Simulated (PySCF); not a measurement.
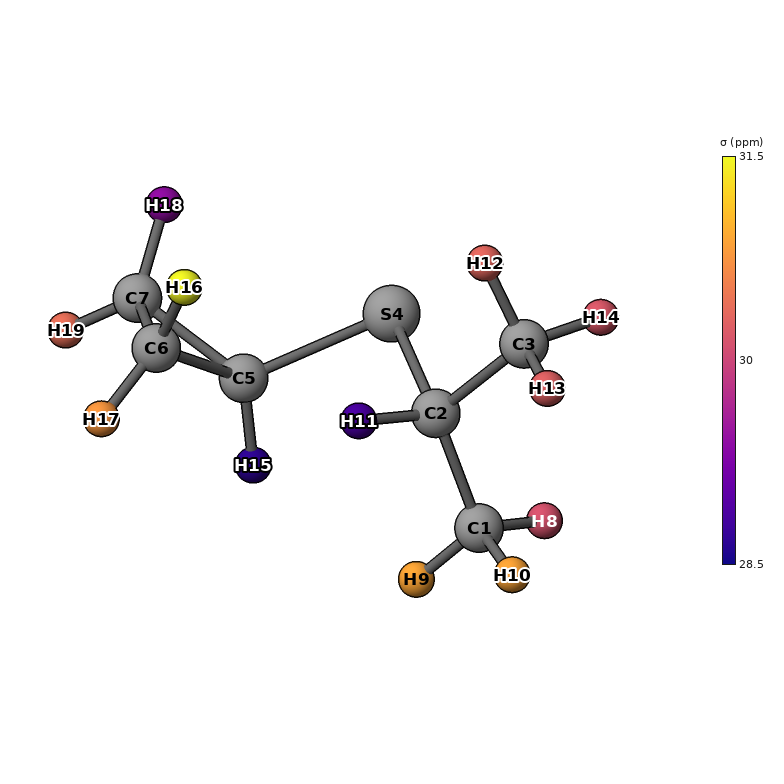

Atoms are coloured by their isotropic NMR shieldings (H only, the others grey). Geometry: a frame of a GFN2-xTB molecular-dynamics simulation, not a minimum. Properties computed with GIAO PBE0/pcSseg-1 NMR shielding, non-relativistic, gas phase (PySCF 2.14.0).

Which H atom is the most shielded (lowest chemical shift)?

H16 (31.47 ppm).

Which H atom is the least shielded (highest chemical shift)?

H15 (28.68 ppm).

How wide is the range of H shifts?

2.79 ppm.

List the isotropic NMR shieldings of the H atoms.

| atom | σ (ppm) |
| --- | --- |
| H8 | 30.13 |
| H9 | 30.88 |
| H10 | 30.87 |
| H11 | 28.87 |
| H12 | 30.33 |
| H13 | 30.27 |
| H14 | 30.19 |
| H15 | 28.68 |
| H16 | 31.47 |
| H17 | 30.76 |
| H18 | 29.41 |
| H19 | 30.41 |

Timing: the PBE0/pcSseg-1 NMR shielding run behind this (19 atoms in its input) took 65 s on one thread (processor not recorded).
